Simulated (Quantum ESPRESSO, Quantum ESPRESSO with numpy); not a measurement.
# ZnSe: band edges, effective masses and transport, part 5 of 5

Aim: where do the bands of ZnSe have their extrema, how heavy are electrons and holes, and what Seebeck coefficient follows?

Quantum ESPRESSO 7.5; DFT PBEsol, scalar-relativistic, plane waves, GBRV ultrasoft pseudopotentials.

So far, gap on the ground-state mesh (eV): step 2 (a first look on a coarse mesh) 1.16; step 3 (relaxation) 1.24. The relaxed cell has a = 5.628 Å (conventional setting).

### 7. Curvature at the band edges

The curvature is taken from levels at small steps around each extremum, in 13 directions and at two step lengths.

Input file bands.in:

```
&CONTROL
  verbosity = 'high'
  calculation = 'bands'
  prefix      = 'x'
  outdir      = './tmp'
  pseudo_dir  = './pseudo'
/
&SYSTEM
  nbnd = 21
  ibrav       = 0
  nat         = 2
  ntyp        = 2
  ecutwfc     = 45.0
  ecutrho     = 270.0
  occupations = 'fixed'
/
&ELECTRONS
  diago_full_acc = .true.
  diago_thr_init = 1.0d-9
  conv_thr         = 1.0d-12
  mixing_beta      = 0.7
  electron_maxstep = 100
/
ATOMIC_SPECIES
 Se     78.9710  Se.upf
 Zn     65.3800  Zn.upf
CELL_PARAMETERS angstrom
     0.000000000    2.814095879    2.814095879
     2.814095879    0.000000000    2.814095879
     2.814095879    2.814095879    0.000000000
ATOMIC_POSITIONS crystal
 Se     0.000000000   0.000000000   0.000000000
 Zn     0.250000000   0.250000000   0.250000000
K_POINTS crystal
 106
   0.000000000  0.000000000  0.000000000 1
   0.000000000  0.003583018  0.003583018 1
   0.003583018  0.000000000  0.003583018 1
   0.003583018  0.003583018  0.000000000 1
   0.002533576  0.002533576  0.005067153 1
  -0.002533576  0.002533576  0.000000000 1
   0.002533576  0.005067153  0.002533576 1
  -0.002533576  0.000000000  0.002533576 1
      [... 98 more points cut here ...]
```

Started as:

```bash
> OMP_NUM_THREADS=1 mpirun -n 4 pw.x -nk 4 -in bands.in > bands.out
```

Output:

```text
[banner, memory and clock lines left out]
Program PWSCF v.7.5

     Atomic positions and unit cell read from directory:
     ./tmp/x.save/

     Message from routine setup:
     using ibrav=0 with symmetry is DISCOURAGED, use correct ibrav instead

     G-vector sticks info

     bravais-lattice index     =            0
     lattice parameter (alat)  =       7.5206  a.u.
     unit-cell volume          =     300.7761 (a.u.)^3
     number of atoms/cell      =            2
     number of atomic types    =            2
     number of electrons       =        26.00
     number of Kohn-Sham states=           21
     kinetic-energy cutoff     =      45.0000  Ry
     charge density cutoff     =     270.0000  Ry
     Exchange-correlation= SLA  PW   PSX  PSC
                           (   1   4  10   8   0   0   0)

     celldm(1)=   7.520605  celldm(2)=   0.000000  celldm(3)=   0.000000
     celldm(4)=   0.000000  celldm(5)=   0.000000  celldm(6)=   0.000000

     crystal axes: (cart. coord. in units of alat)
               a(1) = (   0.000000   0.707107   0.707107 )
               a(2) = (   0.707107   0.000000   0.707107 )
               a(3) = (   0.707107   0.707107   0.000000 )

     reciprocal axes: (cart. coord. in units 2 pi/alat)
               b(1) = ( -0.707107  0.707107  0.707107 )
               b(2) = (  0.707107 -0.707107  0.707107 )
               b(3) = (  0.707107  0.707107 -0.707107 )

     PseudoPot. # 1 for Se read from file:
     ./pseudo/Se.upf
     Pseudo is Ultrasoft + core correction, Zval =  6.0
     Using radial grid of  877 points,  6 beta functions with:
                l(1) =   0
                l(2) =   0
                l(3) =   1
                l(4) =   1
                l(5) =   2
                l(6) =   2
     Q(r) pseudized with  8 coefficients,  rinner =    1.300   1.300   1.300
                                                       1.300   1.300

     PseudoPot. # 2 for Zn read from file:
     ./pseudo/Zn.upf
     Pseudo is Ultrasoft, Zval = 20.0
     Using radial grid of  943 points,  6 beta functions with:
                l(1) =   0
                l(2) =   0
                l(3) =   1
                l(4) =   1
                l(5) =   2
                l(6) =   2
     Q(r) pseudized with  8 coefficients,  rinner =    1.100   1.100   1.100
                                                       1.100   1.100

     atomic species   valence    mass     pseudopotential
     Se                6.00    78.97100     Se( 1.00)
     Zn               20.00    65.38000     Zn( 1.00)

     24 Sym. Ops. (no inversion) found

   Cartesian axes

     site n.     atom                  positions (alat units)
         1        Se     tau(   1) = (   0.0000000   0.0000000   0.0000000  )
         2        Zn     tau(   2) = (   0.3535534   0.3535534   0.3535534  )

   Crystallographic axes

     site n.     atom                  positions (cryst. coord.)
         1        Se     tau(   1) = (  0.0000000  0.0000000  0.0000000  )
         2        Zn     tau(   2) = (  0.2500000  0.2500000  0.2500000  )

     number of k points=   106
                       cart. coord. in units 2pi/alat
        k(    1) = (   0.0000000   0.0000000   0.0000000), wk =   0.0188679
        k(    2) = (   0.0050672   0.0000000  -0.0000000), wk =   0.0188679
        k(    3) = (   0.0000000   0.0050672  -0.0000000), wk =   0.0188679
        k(    4) = (   0.0000000   0.0000000   0.0050672), wk =   0.0188679
        k(    5) = (   0.0035830   0.0035830  -0.0000000), wk =   0.0188679
        k(    6) = (   0.0035830  -0.0035830  -0.0000000), wk =   0.0188679
        [...]

                       cryst. coord.
        k(    1) = (   0.0000000   0.0000000   0.0000000), wk =   0.0188679
        k(    2) = (   0.0000000   0.0035830   0.0035830), wk =   0.0188679
        k(    3) = (   0.0035830   0.0000000   0.0035830), wk =   0.0188679
        k(    4) = (   0.0035830   0.0035830   0.0000000), wk =   0.0188679
        k(    5) = (   0.0025336   0.0025336   0.0050672), wk =   0.0188679
        k(    6) = (  -0.0025336   0.0025336  -0.0000000), wk =   0.0188679
        [...]

     Dense  grid:    22419 G-vectors     FFT dimensions: (  40,  40,  40)

     Smooth grid:    12195 G-vectors     FFT dimensions: (  36,  36,  36)

     Dynamical RAM for                 wfc:       0.49 MB

     Dynamical RAM for     wfc (w. buffer):       0.49 MB

     Dynamical RAM for           str. fact:       0.68 MB

     Dynamical RAM for           local pot:       0.00 MB

     Dynamical RAM for          nlocal pot:       0.84 MB

     Dynamical RAM for                qrad:       2.64 MB

     Dynamical RAM for          rho,v,vnew:       2.49 MB

     Dynamical RAM for           G-vectors:       1.38 MB

     Dynamical RAM for          h,s,v(r/c):       0.08 MB

     Dynamical RAM for          <psi|beta>:       0.01 MB

     Dynamical RAM for                 psi:       0.98 MB

     Dynamical RAM for                hpsi:       0.98 MB

     Dynamical RAM for                spsi:       0.98 MB

     Dynamical RAM for      wfcinit/wfcrot:       0.99 MB

     Dynamical RAM for           addusdens:      16.25 MB

     The potential is recalculated from file :
     ./tmp/x.save/charge-density

     Starting wfcs are   17 randomized atomic wfcs +    4 random wfcs

     Band Structure Calculation
     Davidson diagonalization with overlap

     Computing kpt #:     1  of    27 on this pool

     Computing kpt #:     2  of    27 on this pool

     Computing kpt #:     3  of    27 on this pool

     Computing kpt #:     4  of    27 on this pool

     Computing kpt #:     5  of    27 on this pool

     Computing kpt #:     6  of    27 on this pool

     Computing kpt #:     7  of    27 on this pool

     Computing kpt #:     8  of    27 on this pool

     Computing kpt #:     9  of    27 on this pool

     Computing kpt #:    10  of    27 on this pool

     Computing kpt #:    11  of    27 on this pool

     Computing kpt #:    12  of    27 on this pool

     Computing kpt #:    13  of    27 on this pool

     Computing kpt #:    14  of    27 on this pool

     Computing kpt #:    15  of    27 on this pool

     Computing kpt #:    16  of    27 on this pool

[...]
Computing kpt #:    20  of    27 on this pool

     Computing kpt #:    21  of    27 on this pool
     c_bands:  1 eigenvalues not converged

     Computing kpt #:    22  of    27 on this pool

     Computing kpt #:    23  of    27 on this pool

     Computing kpt #:    24  of    27 on this pool

     Computing kpt #:    25  of    27 on this pool

     Computing kpt #:    26  of    27 on this pool

     Computing kpt #:    27  of    27 on this pool

     ethr =  1.00E-09,  avg # of iterations = 57.1

     End of band structure calculation

          k = 0.0000 0.0000 0.0000 (  1471 PWs)   bands (ev):

  -118.4569 -72.7846 -72.7846 -72.7846  -6.9238  -0.1305  -0.1305  -0.1305
     0.2615   0.2615   6.5074   6.5074   6.5074   7.7518  12.2372  12.2372
    12.2372  16.3203  18.0074  18.0074  19.4523

          k = 0.0051 0.0000-0.0000 (  1471 PWs)   bands (ev):

  -118.4569 -72.7846 -72.7846 -72.7846  -6.9237  -0.1305  -0.1305  -0.1305
     0.2614   0.2615   6.5049   6.5070   6.5070   7.7545  12.2363  12.2378
    12.2378  16.3216  18.0029  18.0076  19.4528

          k = 0.0000 0.0051-0.0000 (  1471 PWs)   bands (ev):

  -118.4569 -72.7846 -72.7846 -72.7846  -6.9237  -0.1305  -0.1305  -0.1305
     0.2614   0.2615   6.5049   6.5070   6.5070   7.7545  12.2363  12.2378
    12.2378  16.3216  18.0029  18.0076  19.4528

          k = 0.0000 0.0000 0.0051 (  1471 PWs)   bands (ev):

  -118.4569 -72.7846 -72.7846 -72.7846  -6.9237  -0.1305  -0.1305  -0.1305
     0.2614   0.2615   6.5049   6.5070   6.5070   7.7545  12.2363  12.2378
    12.2378  16.3216  18.0029  18.0076  19.4528

     [... levels at further points cut ...]
          k = 0.0110-0.0110-0.0110 (  1471 PWs)   bands (ev):

  -118.4569 -72.7846 -72.7846 -72.7846  -6.9221  -0.1305  -0.1302  -0.1302
     0.2614   0.2614   6.4664   6.5047   6.5047   7.7882  12.2333  12.2418
    12.2418  16.3384  17.9780  17.9780  19.4327

     XML data file, pseudopotentials, collected wavefunctions
```

Elapsed: 5.6 s, on 4 MPI ranks of AMD EPYC 9R45, shared host; peak memory 0.09 GiB; 22 s of CPU time.

This step gave:

* gap: 1.244 eV
* least direct gap at the extrema: 1.244 eV

Principal masses from central differences at 0.008 and 0.03 1/Å; none where several bands meet, where no mass tensor could be fitted or where the gap at the point is too small for a parabola; 0.04 and 0.08 1/Å away from Γ, extrapolated to zero step, since the plane-wave count jumps with k. Band extrema:

```csv
band,point,k1,k2,k3,valleys in the zone,degeneracy,E - E_VBM (eV),direct gap there (eV),m1 (m_e),m2 (m_e),m3 (m_e),DOS mass of one valley (m_e),conductivity mass (m_e),non-parabolicity (1/eV)
conduction,Γ,0,0,0,1,1,1.244,1.244,0.0914,0.0914,0.0914,0.0914,0.0914,0.83
valence,Γ,0,0,0,1,3,0,1.244,-,-,-,-,-,-
```

Cartesian directions of the cell. Directional masses, by row:

```csv
band,point,branch from the edge,offset from the edge (eV),m along 100 (m_e),m along 010 (m_e),m along 001 (m_e),m along 110 (m_e),m along 101 (m_e),m along 011 (m_e),m along 111 (m_e)
conduction,Γ,1,0,0.0914,0.0914,0.0914,0.0914,0.0914,0.0914,0.0914
valence,Γ,1,0,0.573,0.573,0.573,3.16,3.16,3.16,1.26
valence,Γ,2,0,0.573,0.573,0.573,0.573,0.573,0.573,1.26
valence,Γ,3,0,0.096,0.096,0.096,0.0845,0.0845,0.0845,0.0812
```

The band alignment (eV, zero at the valence-band maximum):

```csv
,energy (eV)
conduction Γ,1.24
valence Γ,0.00
valence Γ,0.00
valence Γ,0.00
```

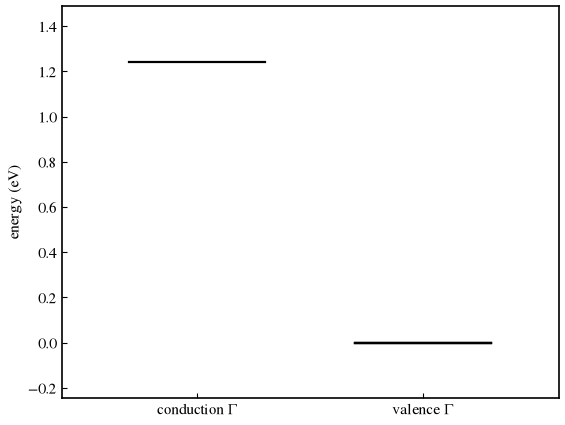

Band alignment.

The refined gap is 1.244 eV, within a few meV of the value on the ground-state mesh. The valence top is threefold here, which spin–orbit coupling would split.

### 8. Transport from the interpolated bands

The bands are interpolated by star functions and summed on a fine mesh. With rigid bands and one relaxation time τ, the Seebeck coefficient is free of τ and the conductivities scale with it.

This step: DFT PBEsol, scalar-relativistic, plane waves, GBRV ultrasoft pseudopotentials (Quantum ESPRESSO with numpy post-processing).

This step gave:

```
hole density-of-states mass at 300 K     : 1.76 m_e, all valleys
electron density-of-states mass at 300 K : 0.098 m_e, all valleys; rough where light
gap used                                 : 1.244 eV
```

Rigid bands, constant relaxation time; rows that the mesh does not resolve are left out; x, y and z agree. Transport, by row, the first 40 of 41 rows:

```csv
T (K),"doping (cm^-3, + holes)",mu - E_VBM (eV),S x (uV/K),sigma/tau x (1/(Ω m s)),kappa_e/tau x (W/(m K s)),S² sigma/tau x (W/(m K² s)),"R_H, B along z (cm³/C)",Lorenz number (1e-8 V²/K²),conductivity mass (m_e),minority/majority carriers,mean S with tau ~ 1/DOS (uV/K)
300,-1.00e21,2.576,-32.3,7.32e19,5.57e14,7.65e10,-0.00499,2.53,0.385,3.10e-45,11.7
300,-3.00e20,2.158,-12.3,3.02e19,2.20e14,4.59e9,-0.0197,2.43,0.28,1.10e-37,2.8
300,-1.00e20,1.802,-19.6,1.44e19,1.06e14,5.55e9,-0.062,2.44,0.195,3.10e-31,-0.3
300,-3.00e19,1.542,-35,5.91e18,4.22e13,7.25e9,-0.208,2.38,0.143,2.50e-26,-15.6
300,1.00e17,0.1648,784.9,4.44e15,2.46e10,2.74e9,72.3,1.84,0.635,5.60e-18,728.3
300,1.00e18,0.1051,586.6,4.44e16,2.46e11,1.53e10,7.22,1.84,0.634,5.60e-20,530.2
300,3.00e18,0.0764,492.2,1.33e17,7.38e11,3.23e10,2.4,1.84,0.634,6.10e-21,436.2
300,1.00e19,0.0443,389.2,4.46e17,2.46e12,6.76e10,0.716,1.84,0.632,5.30e-22,334.8
300,3.00e19,0.0132,296.5,1.35e18,7.42e12,1.19e11,0.235,1.84,0.627,5.30e-23,246.5
300,1.00e20,-0.0269,198.1,4.58e18,2.54e13,1.80e11,0.0671,1.84,0.615,3.40e-24,160.1
300,3.00e20,-0.0794,115,1.39e19,8.32e13,1.84e11,0.021,1.99,0.606,1.50e-25,88.7
300,1.00e21,-0.1869,54.4,4.37e19,3.05e14,1.29e11,0.00588,2.32,0.644,6.90e-28,32.5
600,-3.00e20,2.151,-25.1,2.99e19,4.40e14,1.88e10,-0.0198,2.45,0.282,5.20e-19,5.2
600,-1.00e20,1.794,-38.2,1.43e19,2.04e14,2.09e10,-0.0623,2.38,0.197,1.50e-15,-2.7
600,-3.00e19,1.531,-69.7,5.74e18,7.71e13,2.79e10,-0.21,2.24,0.147,8.40e-13,-24.4
600,-1.00e19,1.381,-121.8,2.23e18,2.75e13,3.30e10,-0.63,2.06,0.127,4.50e-11,-64.1
600,-3.00e18,1.278,-203.7,7.21e17,8.24e12,2.99e10,-2.1,1.91,0.117,1.10e-9,-146.9
600,-1.00e18,1.207,-291,2.46e17,2.72e12,2.08e10,-6.3,1.84,0.114,1.30e-8,-234.6
600,-1.00e17,1.082,-485.8,2.49e16,2.71e11,5.88e9,-63,1.81,0.113,1.50e-6,-429.6
600,1.00e17,0.3876,866.4,4.51e15,4.75e10,3.38e9,64.1,1.76,0.625,1.50e-6,819.8
600,1.00e18,0.2685,668,4.51e16,4.74e11,2.01e10,6.41,1.75,0.625,1.50e-8,623.2
600,3.00e18,0.2115,573.4,1.35e17,1.42e12,4.45e10,2.13,1.75,0.625,1.70e-9,528.7
600,1.00e19,0.1486,469.8,4.51e17,4.75e12,9.95e10,0.639,1.76,0.625,1.50e-10,425.4
600,3.00e19,0.0899,375.7,1.35e18,1.43e13,1.91e11,0.212,1.77,0.625,1.60e-11,332.1
600,1.00e20,0.0213,273.8,4.51e18,4.87e13,3.38e11,0.0628,1.8,0.625,1.30e-12,232.5
600,3.00e20,-0.0536,184.9,1.35e19,1.53e14,4.60e11,0.0204,1.89,0.628,9.80e-14,147
600,1.00e21,-0.1753,103.4,4.31e19,5.49e14,4.61e11,0.00575,2.13,0.654,2.80e-15,69.8
900,-1.00e20,1.78,-57.8,1.40e19,2.93e14,4.67e10,-0.063,2.33,0.201,3.70e-10,-8
900,-3.00e19,1.512,-102,5.50e18,1.05e14,5.72e10,-0.212,2.13,0.154,3.90e-8,-41.8
900,-1.00e19,1.351,-166.9,2.09e18,3.68e13,5.81e10,-0.638,1.96,0.135,9.40e-7,-99.8
900,-3.00e18,1.225,-256.9,6.64e17,1.11e13,4.38e10,-2.13,1.86,0.127,1.60e-5,-190.3
900,-1.00e18,1.13,-347.2,2.26e17,3.73e12,2.72e10,-6.38,1.84,0.125,1.60e-4,-281
900,-1.00e17,0.9481,-536.4,2.32e16,5.96e11,6.68e9,-62.3,2.85,0.123,0.017,-476.1
900,1.00e17,0.63,771.6,4.86e15,1.13e12,2.89e9,26.7,25.7,0.59,0.017,-616.6
900,1.00e18,0.4526,716.8,4.40e16,8.24e11,2.26e10,6.01,2.08,0.64,1.70e-4,563.5
900,3.00e18,0.3673,623.6,1.32e17,2.16e12,5.13e10,2.02,1.82,0.641,1.90e-5,565
900,1.00e19,0.2734,520.1,4.40e17,7.10e12,1.19e11,0.605,1.79,0.641,1.70e-6,472.9
900,3.00e19,0.1867,425.8,1.32e18,2.13e13,2.39e11,0.201,1.8,0.641,1.90e-7,379.8
900,1.00e20,0.0881,323.4,4.38e18,7.18e13,4.59e11,0.0599,1.82,0.643,1.60e-8,278.1
900,3.00e20,-0.0118,232.7,1.30e19,2.20e14,7.06e11,0.0196,1.88,0.648,1.40e-9,188.8
```

Mean of the diagonal. Seebeck coefficient against p-type doping:

```csv
p-type doping (cm^-3),300 K (μV/K),600 K (μV/K),900 K (μV/K)
1.0e17,785,866,772
1.0e18,587,668,717
3.0e18,492,573,624
1.0e19,389,470,520
3.0e19,296,376,426
1.0e20,198,274,323
3.0e20,115,185,233
1.0e21,54.4,103,143
```

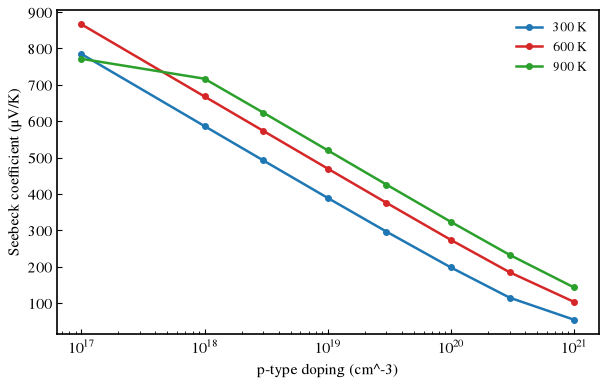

Seebeck coefficient against p-type doping.

Density of states against energy, zero at the valence-band maximum; read off at these points:

```csv
energy (eV),density of states (states/eV/cell)
-1.40,1.66
-1.20,1.58
-1.00,1.65
-0.92,1.80
-0.80,1.15
-0.60,0.808
-0.40,0.593
-0.20,0.389
0.00,0.022
0.20,0
0.40,0
0.60,0
0.80,0
1.00,0
1.20,0
1.40,0.00400
1.60,0.013
1.80,0.013
2.00,0.025
2.20,0.029
2.40,0.0630
2.60,0.249
```

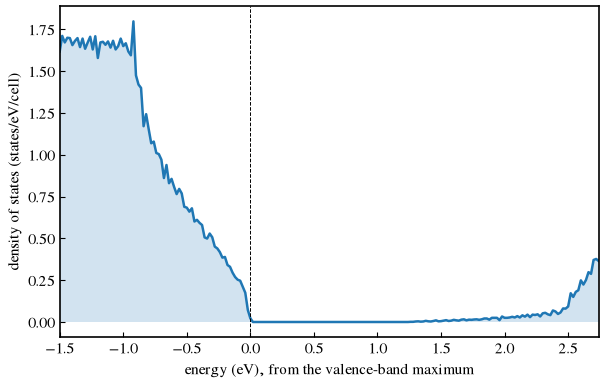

Density of states, plotted against energy.

Settings: bands on 18×18×18 points, 1247 star functions (5 a point), sums on 108×108×108; no shift of the gap.

The thermal density-of-states mass of electrons, 0.098 mₑ, agrees with 0.091 mₑ from the curvature and the valley count.

### 9. Outcome

```yaml
gap: 1.244 eV, direct
valence_band_maximum: Γ
conduction_band_minimum: Γ
electron_masses_m: 0.0914, 0.0914, 0.0914
hole_masses_along_100_from_the_top_branch_down_m: 0.573, 0.573, 0.096
hole_masses_along_111_from_the_top_branch_down_m: 1.26, 1.26, 0.0812
seebeck_coefficient_at_300_k_p_type_1e19_cm_minus3_x_y_z: 389, 389, 389 µV/K
```

**Reading.** ZnSe has a direct gap of 1.24 eV at this level, from Γ to Γ, with conductivity masses of 0.091 mₑ (from the curvature) for electrons and 0.63 mₑ (thermal average) for holes. The conduction valley is nearly isotropic. The valence top is 3-fold degenerate, so holes have several branches whose masses depend on direction. Spin–orbit coupling, left out here, would split a branch off, which lowers the hole density of states and the p-type Seebeck coefficient. At 1e20 cm⁻³ and 300 K the power factor over τ is larger for holes, by a factor of 32; equal relaxation times are assumed, which favours heavy bands. In a two-band k·p picture mₑ/m* = 1 + E_P/E_g, which gives a Kane energy of 12 eV: the mass scales with the gap, so a level that opens the gap makes the electrons heavier. Between 1e17 and 1e18 cm⁻³ the Seebeck coefficient of holes falls by 198 µV/K, the (k/e) ln 10 = 198 µV/K a decade of a non-degenerate gas. Semilocal functionals usually give gaps that are too small, and light masses that are too light along with them. Spin–orbit coupling is left out, which can shift and split bands of the heavier elements.

[Launcher and loader lines and one remark on files are left out of these logs.]

[Logs are printed without paths, hosts, clocks, repeated set-up lines and the standing remarks that a program may print on its own settings, such as how far it seeks lower states.]

[Hosts, paths, dates, database ids (printed as entryN), source tags and the programs' standing remarks are cut or masked in the printed files.]
